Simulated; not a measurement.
# KAs6: what a guessed cell relaxes into, part 2 of 4

The task: take a trial cell of KAs6 to zero force and stress.

DFT PBE, scalar-relativistic, plane waves, PAW.

## Step 3: Rough relaxation on the coarse mesh

Contents of input.yaml:

```yaml
crystal:
  lattice:
    - [5.51117935, 0.0, 0.0]
    - [0.0, 5.51117935, 0.0]
    - [0.0, 0.0, 5.51117935]
  atoms:
    - { symbol: K, position: [0.0, 0.0, 0.0] }
    - { symbol: As, position: [0.207, 0.5, 0.5] }
    - { symbol: As, position: [0.5, 0.207, 0.5] }
    - { symbol: As, position: [0.793, 0.5, 0.5] }
    - { symbol: As, position: [0.5, 0.793, 0.5] }
    - { symbol: As, position: [0.5, 0.5, 0.207] }
    - { symbol: As, position: [0.5, 0.5, 0.793] }
basis:
  ecutwfc: 420
kpoints:
  mp_grid: { grid: [4, 4, 4] }
hamiltonian:
  xc: pbe
scf:
  occupations: { method: gaussian, width: 0.1 }
  lower_state_search: "off"
output:
  forces: true
  stress: true
  eigenvalues: true
relax:
  adjacent_minimum: "off"
  f_tol: 0.04
  max_steps: 70
  cell: { stress_tol: 0.4 }
```

The run is started by

```sh
$ dft run input.yaml --threads 1 --pin off --max-ram 2048MiB --backend cpu --events-out ev --progress --plain --runs-dir out
```

Standard output:

```text
Warning: RAYON_NUM_THREADS=1 ignored (pool sized by the plan → 1); use --threads N
Engine: dft, aarch64-unknown-linux-gnu
Pseudopotentials: kind: paw
Pseudopotential: K, paw, valence charge 9, recommended cutoff 420 eV (normal), K.paw
Pseudopotential: As, paw, valence charge 15, recommended cutoff 420 eV (normal), As.paw
Functional definition: PBE
  parameter kappa = 0.804
  parameter beta = 0.06672455060314922
  exchange = pbe_x(kappa = kappa, mu = beta*pi^2/3)
  correlation = pbe_c(beta = beta)
Crystal: 7 atoms, lattice volume = 167.392 Å³
Basis set: ecut = 420 eV, 3239 PW (Γ), exchange–correlation on 80×80×80 points (8 copies of the dense FFT grid, shifted against one another)
Bands: 60, of which v1, the nominal top of the filled ones, is band 50 counted from 1 (49 counted from 0)
Symmetry: 48 space group operations
Space group: Pm-3m (ITA 221), of the structure as read, at distance tolerance 5.5e-5 Å
k-points: 10 of 64
Non-local potential: K, projectors of the file, l = 0: 3, l = 1: 2, l = 2: 2
Non-local potential: As, projectors of the file, l = 0: 2, l = 1: 2, l = 2: 3, l = 3: 1
PAW form: soft (Blöchl's): semilocal exchange-correlation on the pseudo side does not see the compensation charge
PAW one-centre angular grid: K, 110 points (default); XC on 64 Gauss nodes
PAW one-centre angular grid: As, 590 points (default); XC on 64 Gauss nodes
Initial density: superposition of atomic densities (neutral atoms: chi_scale 0, normalization atom), corrected by the library's trained network
Initial wavefunctions: pseudopotential atomic-orbital guess
Functional: x = pbe(κ = 0.804, μ = 0.2195149727645171), c = pbe(β = 0.06672455060314922)
SCF iter   1: F=—  HF=-30662.379757 eV  |F-HF|=—  |Δ(HF+E_count)|=         —  Δρ=5.45e-3  dr2=6.73e-2  ethr=1.77e-3  ⟨swp⟩=7.0  Hψ=2267  notcnv=0  defer=1
preconditioner: auto → LDOS  [metal: Δε(μ)=0.059 eV  Ē_g=11.725 eV  σ=0.100 eV  W_gap=0.32  n_scr=32 (ndim 8)  ℏωp=17.5 eV  f_vac=0.211  D(μ)=5.35/eV (n_scr^D=32)  β→1.0]
SCF iter   2: F=—  HF=-30662.379611 eV  |F-HF|=—  |Δ(HF+E_count)|=   1.46e-4  Δρ=3.11e-3  dr2=2.93e-2  ethr=6.79e-5  ⟨swp⟩=3.0  Hψ=1385  notcnv=0  defer=35
SCF iter   3: F=—  HF=-30662.376044 eV  |F-HF|=—  |Δ(HF+E_count)|=   3.57e-3  Δρ=9.18e-4  dr2=2.29e-3  ethr=2.96e-5  ⟨swp⟩=3.0  Hψ=1236  notcnv=0  defer=35
SCF iter   4: F=—  HF=-30662.376551 eV  |F-HF|=—  |Δ(HF+E_count)|=   5.07e-4  Δρ=2.43e-4  dr2=2.94e-4  ethr=2.32e-6  ⟨swp⟩=2.0  Hψ=694  notcnv=0  defer=35
SCF iter   5: F=—  HF=-30662.376596 eV  |F-HF|=—  |Δ(HF+E_count)|=   4.55e-5  Δρ=7.56e-5  dr2=1.35e-5  ethr=2.97e-7  ⟨swp⟩=2.8  Hψ=1079  notcnv=0  defer=35
SCF iter   6: F=—  HF=-30662.376623 eV  |F-HF|=—  |Δ(HF+E_count)|=   2.71e-5  Δρ=3.37e-5  dr2=3.14e-6  ethr=1.36e-8  ⟨swp⟩=2.0  Hψ=1064  notcnv=0  defer=35
SCF iter   7: F=—  HF=-30662.376624 eV  |F-HF|=—  |Δ(HF+E_count)|=   6.19e-7  Δρ=1.07e-5  dr2=3.52e-7  ethr=3.17e-9  ⟨swp⟩=2.0  Hψ=1059  notcnv=0  defer=35
SCF iter   8: F=-30662.376624 eV  HF=-30662.376624 eV  |F-HF|=2.28e-9  |Δ(HF+E_count)|=   1.18e-7  Δρ=2.86e-6  dr2=3.00e-8  ethr=1.01e-10  ⟨swp⟩=10.1  Hψ=2311  notcnv=0
SCF 1 converged in 8 iterations: F = -30662.376624 eV  dr2 = 3.00e-8
relax step   1: F+E_penalty+E_count = -30662.37662416 eV  Δ(F+E_penalty+E_count) = +0.000e0 eV  max|allowed force component| = 7.740e0 eV/Å  Δτ_max = 0.0000 Å  P = +40.800 GPa  Ω = 167.392 Å³  (8 SCF iters, dr2 threshold 1.00e-7 eV, accepted)
Crystal: 7 atoms, lattice volume = 193.303 Å³
Basis set: ecut = 420 eV, 3791 PW (Γ), exchange–correlation on 80×80×80 points (8 copies of the dense FFT grid, shifted against one another)
Initial density: handed on by an earlier stage of this run
Initial wavefunctions: those handed on with the density
iter 1 solved again at ethr=1.19e-4 eV; its pass at ethr=3.10e-3 eV (dr2=1.17e-1 eV) is discarded
SCF iter   1: F=—  HF=-30668.498714 eV  |F-HF|=—  |Δ(HF+E_count)|=         —  Δρ=6.22e-3  dr2=1.18e-1  ethr=1.19e-4  ⟨swp⟩=1.5  Hψ=3287  notcnv=0
preconditioner: auto → LDOS  [insulator: Δε(μ)=0.177 eV  Ē_g=10.915 eV  σ=0.100 eV  W_gap=0.51  n_scr=56 (ndim 8)  ℏωp=16.2 eV  f_vac=0.260  D(μ)=4.50/eV (n_scr^D=26)  ε∞_Penn≈3.2  β→1.0]
SCF iter   2: F=—  HF=-30668.508806 eV  |F-HF|=—  |Δ(HF+E_count)|=   1.01e-2  Δρ=3.96e-3  dr2=5.49e-2  ethr=1.19e-4  ⟨swp⟩=3.1  Hψ=1300  notcnv=0
SCF iter   3: F=—  HF=-30668.494264 eV  |F-HF|=—  |Δ(HF+E_count)|=   1.45e-2  Δρ=9.75e-4  dr2=3.71e-3  ethr=5.55e-5  ⟨swp⟩=2.3  Hψ=1203  notcnv=0
SCF iter   4: F=—  HF=-30668.494224 eV  |F-HF|=—  |Δ(HF+E_count)|=   4.00e-5  Δρ=2.59e-4  dr2=2.62e-4  ethr=3.75e-6  ⟨swp⟩=3.0  Hψ=1105  notcnv=0
SCF iter   5: F=—  HF=-30668.494359 eV  |F-HF|=—  |Δ(HF+E_count)|=   1.35e-4  Δρ=7.64e-5  dr2=2.08e-5  ethr=2.65e-7  ⟨swp⟩=2.0  Hψ=793  notcnv=0
SCF iter   6: F=—  HF=-30668.494360 eV  |F-HF|=—  |Δ(HF+E_count)|=   1.23e-6  Δρ=2.22e-5  dr2=1.26e-6  ethr=2.10e-8  ⟨swp⟩=2.0  Hψ=1094  notcnv=0
SCF iter   7: F=-30668.494359 eV  HF=-30668.494359 eV  |F-HF|=6.70e-8  |Δ(HF+E_count)|=   7.79e-7  Δρ=6.55e-6  dr2=1.76e-7  ethr=7.07e-10  ⟨swp⟩=8.0  Hψ=3239  notcnv=0
SCF 2 converged in 7 iterations: F = -30668.494359 eV  dr2 = 1.76e-7
relax step   2: F+E_penalty+E_count = -30668.49435888 eV  Δ(F+E_penalty+E_count) = -6.118e0 eV  max|allowed force component| = 2.346e0 eV/Å  Δτ_max = 0.0523 Å  P = +18.744 GPa  Ω = 193.303 Å³  energy of the carried Pulay correction = -3.484e-3 eV  (7 SCF iters, dr2 threshold 7.00e-7 eV, accepted)
Crystal: 7 atoms, lattice volume = 221.523 Å³
Basis set: ecut = 420 eV, 4385 PW (Γ), exchange–correlation on 80×80×80 points (8 copies of the dense FFT grid, shifted against one another)
iter 1 solved again at ethr=2.60e-5 eV; its pass at ethr=3.10e-3 eV (dr2=2.58e-2 eV) is discarded
SCF iter   1: F=—  HF=-30670.901504 eV  |F-HF|=—  |Δ(HF+E_count)|=         —  Δρ=2.85e-3  dr2=2.58e-2  ethr=2.60e-5  ⟨swp⟩=1.8  Hψ=3262  notcnv=0
preconditioner: auto → LDOS  [insulator: Δε(μ)=0.205 eV  Ē_g=10.375 eV  σ=0.100 eV  W_gap=0.53  n_scr=56 (ndim 8)  ℏωp=15.2 eV  f_vac=0.295  D(μ)=4.00/eV (n_scr^D=26)  ε∞_Penn≈3.1  β→1.0]
SCF iter   2: F=—  HF=-30670.899573 eV  |F-HF|=—  |Δ(HF+E_count)|=   1.93e-3  Δρ=1.22e-3  dr2=2.86e-3  ethr=2.60e-5  ⟨swp⟩=2.6  Hψ=1203  notcnv=0
SCF iter   3: F=—  HF=-30670.898557 eV  |F-HF|=—  |Δ(HF+E_count)|=   1.02e-3  Δρ=4.17e-4  dr2=6.71e-4  ethr=2.89e-6  ⟨swp⟩=2.0  Hψ=1093  notcnv=0
SCF iter   4: F=—  HF=-30670.898159 eV  |F-HF|=—  |Δ(HF+E_count)|=   3.99e-4  Δρ=2.08e-4  dr2=1.52e-4  ethr=6.77e-7  ⟨swp⟩=2.0  Hψ=1093  notcnv=0
SCF iter   5: F=—  HF=-30670.898052 eV  |F-HF|=—  |Δ(HF+E_count)|=   1.07e-4  Δρ=4.12e-5  dr2=1.04e-5  ethr=1.53e-7  ⟨swp⟩=3.0  Hψ=1134  notcnv=0
SCF iter   6: F=—  HF=-30670.898047 eV  |F-HF|=—  |Δ(HF+E_count)|=   4.86e-6  Δρ=1.48e-5  dr2=1.69e-6  ethr=1.05e-8  ⟨swp⟩=2.0  Hψ=1093  notcnv=0
SCF iter   7: F=-30670.898047 eV  HF=-30670.898047 eV  |F-HF|=1.18e-7  |Δ(HF+E_count)|=   2.41e-7  Δρ=5.84e-6  dr2=1.97e-7  ethr=7.07e-10  ⟨swp⟩=8.6  Hψ=2852  notcnv=0
SCF 3 converged in 7 iterations: F = -30670.898047 eV  dr2 = 1.97e-7
relax step   3: F+E_penalty+E_count = -30670.89804655 eV  Δ(F+E_penalty+E_count) = -2.404e0 eV  max|allowed force component| = 6.998e-1 eV/Å  Δτ_max = 0.0185 Å  P = +7.630 GPa  Ω = 221.523 Å³  energy of the carried Pulay correction = -6.755e-3 eV  (7 SCF iters, dr2 threshold 7.00e-7 eV, accepted)
[... 11 lines left out ...]
relax step   4: F+E_penalty+E_count = -30671.60507541 eV  Δ(F+E_penalty+E_count) = -7.070e-1 eV  max|allowed force component| = 1.586e-1 eV/Å  Δτ_max = 0.0085 Å  P = +1.707 GPa  Ω = 246.099 Å³  energy of the carried Pulay correction = -9.248e-3 eV  (6 SCF iters, dr2 threshold 7.00e-7 eV, accepted)
[... 12 lines left out ...]
relax step   5: F+E_penalty+E_count = -30671.65291518 eV  Δ(F+E_penalty+E_count) = -4.784e-2 eV  max|allowed force component| = 5.542e-2 eV/Å  Δτ_max = 0.0026 Å  P = +0.160 GPa  Ω = 254.220 Å³  energy of the carried Pulay correction = -1.001e-2 eV  (6 SCF iters, dr2 threshold 7.00e-7 eV, accepted)
[... 8 lines left out ...]
relax step   6: F+E_penalty+E_count = -30671.65352237 eV  Δ(F+E_penalty+E_count) = -6.072e-4 eV  max|allowed force component| = 3.890e-2 eV/Å  Δτ_max = 0.0008 Å  P = -0.010 GPa  Ω = 255.135 Å³  energy of the carried Pulay correction = -1.009e-2 eV  (4 SCF iters, dr2 threshold 1.92e-7 eV, accepted)
[... 11 lines left out ...]
relax step   7: F+E_penalty+E_count = -30671.80829933 eV  Δ(F+E_penalty+E_count) = -1.548e-1 eV  max|allowed force component| = 1.984e-2 eV/Å  Δτ_max = 0.0000 Å  P = +1.070 GPa  Ω = 255.135 Å³  stress off target by 1.07e0 GPa  SCF on the basis re-selected at this cell (its energy is not comparable with the rows above)  (6 SCF iters)
[... 11 lines left out ...]
relax step   8: F+E_penalty+E_count = -30671.83341149 eV  Δ(F+E_penalty+E_count) = -2.511e-2 eV  max|allowed force component| = 4.917e-3 eV/Å  Δτ_max = 0.0012 Å  P = +0.276 GPa  Ω = 261.317 Å³  energy of the carried Pulay correction = -4.901e-4 eV  (5 SCF iters, dr2 threshold 7.00e-7 eV, accepted)
iter 1 solved again at ethr=4.25e-8 eV; its pass at ethr=3.10e-3 eV (dr2=4.20e-5 eV) is discarded
SCF iter   1: F=—  HF=-30671.833932 eV  |F-HF|=—  |Δ(HF+E_count)|=         —  Δρ=1.98e-5  dr2=4.74e-7  ethr=4.25e-8  ⟨swp⟩=3.0  Hψ=3584  notcnv=0
preconditioner: auto → LDOS  [insulator: Δε(μ)=0.160 eV  Ē_g=9.797 eV  σ=0.100 eV  W_gap=0.63  n_scr=56 (ndim 8)  ℏωp=14.0 eV  f_vac=0.328  D(μ)=5.32/eV (n_scr^D=26)  ε∞_Penn≈3.0  β→1.0]
SCF iter   2: F=—  HF=-30671.833863 eV  |F-HF|=—  |Δ(HF+E_count)|=   6.86e-5  Δρ=6.26e-6  dr2=1.41e-7  ethr=4.79e-10  ⟨swp⟩=2.0  Hψ=1095  notcnv=0
SCF iter   3: F=—  HF=-30671.833863 eV  |F-HF|=—  |Δ(HF+E_count)|=   3.77e-7  Δρ=2.77e-6  dr2=6.03e-8  ethr=1.43e-10  ⟨swp⟩=2.0  Hψ=1093  notcnv=0
SCF iter   4: F=—  HF=-30671.833863 eV  |F-HF|=—  |Δ(HF+E_count)|=   1.33e-7  Δρ=9.70e-7  dr2=7.48e-9  ethr=6.09e-11  ⟨swp⟩=2.0  Hψ=1093  notcnv=0
SCF iter   5: F=-30671.833863 eV  HF=-30671.833863 eV  |F-HF|=2.98e-10  |Δ(HF+E_count)|=   7.35e-9  Δρ=3.68e-7  dr2=5.90e-10  ethr=4.53e-12  ⟨swp⟩=5.2  Hψ=1927  notcnv=0
SCF 9 converged in 5 iterations: F = -30671.833863 eV  dr2 = 5.90e-10
relax step   9: F+E_penalty+E_count = -30671.83386306 eV  Δ(F+E_penalty+E_count) = -4.516e-4 eV  max|allowed force component| = 4.985e-3 eV/Å  Δτ_max = 0.0000 Å  P = +0.274 GPa  Ω = 261.317 Å³  stress off target by 2.74e-1 GPa  SCF on the basis re-selected at this cell (its energy is not comparable with the rows above)  (5 SCF iters)
basis re-selected at this cell: Δ(F+E_penalty+E_count) = -4.516e-4 eV, ΔP = -0.002 GPa vs the last step (what re-selecting the basis moved, of the pressure what is left beyond the Pulay correction that the steps carried, after the strain that the cell walked since its last selection, with what the two solves' SCF thresholds leave and, on support functions, any second-order correction that the steps lacked; it is no measure of the basis error at this ecutwfc). This SCF's stress stands 2.74e-1 GPa from its target on what of the cell is left free (relax.cell.stress_tol is 4.00e-1 GPa) and its largest allowed force component is 4.98e-3 eV/Å (relax.f_tol is 4.00e-2 eV/Å): within both
SCF converged after 5 iterations
Free energy (F): -30671.833863 eV
Harris-Foulkes:  -30671.833863 eV  (|F-HF|=2.98e-10)
Internal energy: -30671.807252 eV  (E = F + TS)
E sigma→0 (E₀):  -30671.820557 eV
Entropy (-TS):   -0.026611 eV (-3.802 meV/atom)
Fermi energy:    4.416971 eV
--- Per-component energies (eV) ---
  E_band       = -2030.317050
  E_kinetic    = 863.772112
  E_local      = -17415.730688  (includes V_loc(G=0)·N_el)
  E_nonlocal   = -4013.467616
  E_hartree    = 8898.782571
  E_xc         = -607.124478
  E_vxc        = -635.163425  (∫ρ·V_xc dr)
  E_paw        = -11787.015440  (= ΣΔE_a)
  E_vpaw       = 1372.707376  (= ΣTr[D̂ρ^β])
  E_aug_tail   = 0.000036  (compensation charges beyond the density's cutoff)
  E_ewald      = -6611.023748
  E_smearing   = -0.026611  (= −TS)
  E_closure    = -0.000000  (closes the sum)
  Σ components = -30671.833863   (vs F -30671.833863, Δ=0.00e0)
--- Forces (eV/Å), atoms counted from 1 ---
  atom   1  K      0.00000000    -0.00000000     0.00000000
  atom   2  As     0.00498464    -0.00000000    -0.00000000
  atom   3  As     0.00000000     0.00498464     0.00000000
  atom   4  As    -0.00498464     0.00000000     0.00000000
  atom   5  As    -0.00000000    -0.00498464    -0.00000000
  atom   6  As    -0.00000000    -0.00000000     0.00498464
  atom   7  As     0.00000000     0.00000000    -0.00498464
  max |Σ_I F_I| component: 3.47e-18 eV/Å
--- Stress (GPa, compression-positive) ---
        0.273860      -0.000000       0.000000
        0.000000       0.273860       0.000000
        0.000000      -0.000000       0.273860
  P = ⅓ Tr σ = 0.2739 GPa (2.739 kbar)
--- Band table (eV; the first three rows and the last of 10) ---
  k-point 0: bands = ["-31.3939", "-31.3600", "-31.3600", "-31.3127", "-31.3127", "-31.3127", "-31.3011", "-31.3011", "-31.3011", "-31.2939", "-31.2939", "-31.2939", "-31.2536", "-31.2536", "-31.2536", "-31.2378", "-31.2378", "-31.2378", "-31.2338", "-31.2338", "-31.2324", "-31.2236", "-31.2236", "-31.2236", "-31.2156", "-31.2156", "-31.2156", "-31.2143", "-31.2143", "-31.2037", "-27.4754", "-10.9218", "-10.9218", "-10.9218", "-9.3117", "-6.2430", "-6.2430", "-5.2459", "-5.2459", "-5.2459", "-1.8945", "2.0056", "2.0056", "2.0056", "2.9582", "2.9582", "2.9582", "3.3416", "3.3416", "3.3416", "5.0827", "5.0827", "5.8460", "7.4782", "7.4782", "7.4782", "8.1136", "8.1136", "8.9695", "8.9695"]
  k-point 1: bands = ["-31.3903", "-31.3652", "-31.3600", "-31.3154", "-31.3154", "-31.3104", "-31.3066", "-31.3066", "-31.3012", "-31.2938", "-31.2817", "-31.2817", "-31.2542", "-31.2534", "-31.2534", "-31.2428", "-31.2428", "-31.2378", "-31.2337", "-31.2332", "-31.2326", "-31.2236", "-31.2236", "-31.2219", "-31.2174", "-31.2152", "-31.2147", "-31.2147", "-31.2143", "-31.2029", "-27.4754", "-10.9224", "-10.9217", "-10.9217", "-9.2083", "-6.8597", "-6.2416", "-5.2355", "-5.2355", "-4.7139", "-1.3668", "1.4755", "1.4755", "2.0105", "2.0135", "3.0996", "3.0996", "3.2527", "4.1544", "4.1544", "4.3164", "5.0876", "6.4545", "7.3425", "7.3425", "7.8351", "8.4673", "8.4673", "8.5901", "8.7301"]
  k-point 2: bands = ["-31.3846", "-31.3724", "-31.3600", "-31.3183", "-31.3183", "-31.3083", "-31.3078", "-31.3078", "-31.3013", "-31.2938", "-31.2717", "-31.2717", "-31.2549", "-31.2516", "-31.2516", "-31.2512", "-31.2512", "-31.2378", "-31.2339", "-31.2337", "-31.2312", "-31.2237", "-31.2237", "-31.2196", "-31.2194", "-31.2168", "-31.2143", "-31.2140", "-31.2140", "-31.2023", "-27.4754", "-10.9231", "-10.9217", "-10.9217", "-9.0795", "-7.2877", "-6.2401", "-5.2249", "-5.2249", "-4.4219", "0.1005", "0.1840", "1.1717", "1.1717", "2.0215", "3.1125", "3.1125", "3.1705", "3.8811", "5.0921", "5.1646", "5.1646", "6.8079", "6.8079", "7.3153", "7.7366", "8.0816", "8.0816", "8.8190", "8.9721"]
  k-point 9: bands = ["-31.3716", "-31.3716", "-31.3716", "-31.3312", "-31.3312", "-31.3312", "-31.2797", "-31.2759", "-31.2759", "-31.2759", "-31.2713", "-31.2713", "-31.2713", "-31.2669", "-31.2669", "-31.2669", "-31.2455", "-31.2455", "-31.2364", "-31.2297", "-31.2297", "-31.2199", "-31.2199", "-31.2199", "-31.2183", "-31.2183", "-31.2158", "-31.2158", "-31.2158", "-31.1998", "-27.4754", "-10.9223", "-10.9223", "-10.9223", "-8.3628", "-7.2699", "-7.2699", "-7.2699", "-2.6818", "-2.6818", "0.3861", "0.3861", "0.3861", "0.5710", "0.5710", "0.5710", "3.8063", "5.2057", "5.2057", "5.2057", "5.6735", "5.6735", "5.6735", "6.4543", "6.4543", "6.4543", "6.4762", "8.7655", "8.7655", "8.7655"]
--- Relaxed structure (7 steps of the walk, 7 accepted, 2 SCFs on fresh bases) ---
  F+E_penalty+E_count = -30671.83386306 eV   max|allowed force component| = 4.985e-3 eV/Å   (the final SCF, on the basis selected at the relaxed cell)
  cell:  # Å, volume = 261.3167 Å³
    - [6.3932599811391535, -1.7012381175420585e-33, -1.412348625883973e-33]
    - [-2.2469182684517757e-33, 6.3932599811391535, -2.808647835564719e-34]
    - [-8.666684749742561e-34, -2.808647835564719e-34, 6.3932599811391535]
  atoms:
    - { symbol: K, position: [1.1016756632895319e-18, 5.00250683840654e-19, 5.705106113463645e-19] }
    - { symbol: As, position: [0.19221466820470762, 0.5, 0.5] }
    - { symbol: As, position: [0.5, 0.19221466820470764, 0.5] }
    - { symbol: As, position: [0.8077853317952924, 0.5, 0.5] }
    - { symbol: As, position: [0.5, 0.8077853317952924, 0.5] }
    - { symbol: As, position: [0.5, 0.5, 0.19221466820470764] }
    - { symbol: As, position: [0.5, 0.5, 0.8077853317952924] }
```

Run time: 60 s. Hardware: 1 thread of Arm Neoverse V2, shared host; peak memory 0.51 GiB.

The steps of the relaxation:

| step | energy from step 1 (eV/cell) | largest force component (eV/Å) | pressure (GPa) | volume (Å³) |
| --- | --- | --- | --- | --- |
| 1 | 0.0000 | 7.7397 | 40.80 | 167.39 |
| 2 | -6.1177 | 2.3459 | 18.74 | 193.30 |
| 3 | -8.5214 | 0.6998 | 7.63 | 221.52 |
| 4 | -9.2285 | 0.1586 | 1.71 | 246.10 |
| 5 | -9.2763 | 0.0554 | 0.16 | 254.22 |
| 6 | -9.2769 | 0.0389 | -0.01 | 255.14 |
| 7 | -9.4317 | 0.0198 | 1.07 | 255.14 |
| 8 | -9.4568 | 0.0049 | 0.28 | 261.32 |
| 9 | -9.4572 | 0.0050 | 0.27 | 261.32 |

Step 1 is the start. Steps 7, 9 each repeat the geometry before them on a plane-wave basis chosen anew, so the energy can jump there without any move.

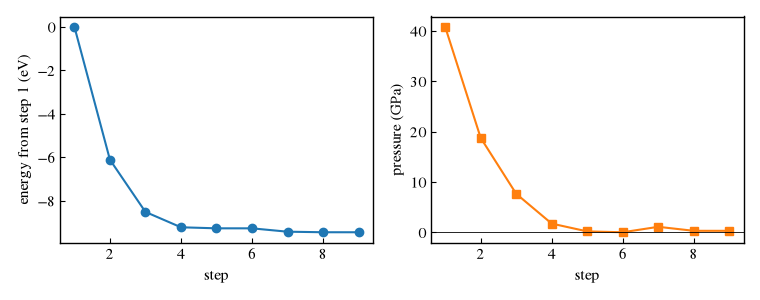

Energy and pressure along the relaxation.

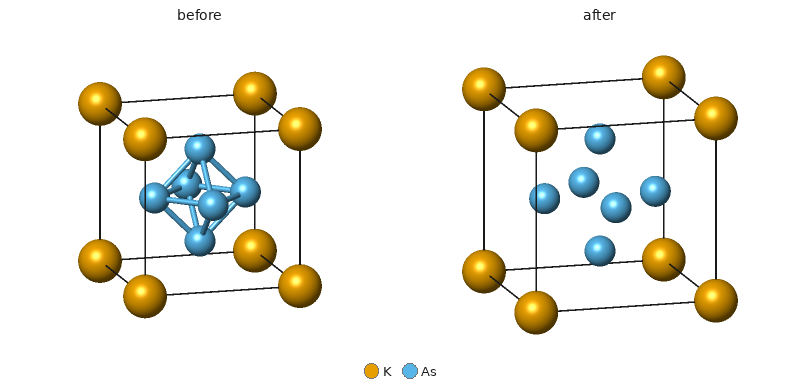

The structure before (left) and after (right) the relaxation, drawn at the same scale.

|  | before | after | change |
| --- | --- | --- | --- |
| a (Å) | 5.511 | 6.393 | +16.0 % |
| b (Å) | 5.511 | 6.393 | +16.0 % |
| c (Å) | 5.511 | 6.393 | +16.0 % |
| volume (Å³/atom) | 23.91 | 37.33 | +56.1 % |
| shortest distance (Å) | 2.282 | 2.458 | +7.7 % |
| space group (0.01 Å) | Pm-3m | Pm-3m | same |

Forces and stress were held to the start's 48 operations: a distortion of lower symmetry was not tested.

[end of part 2 of 4]
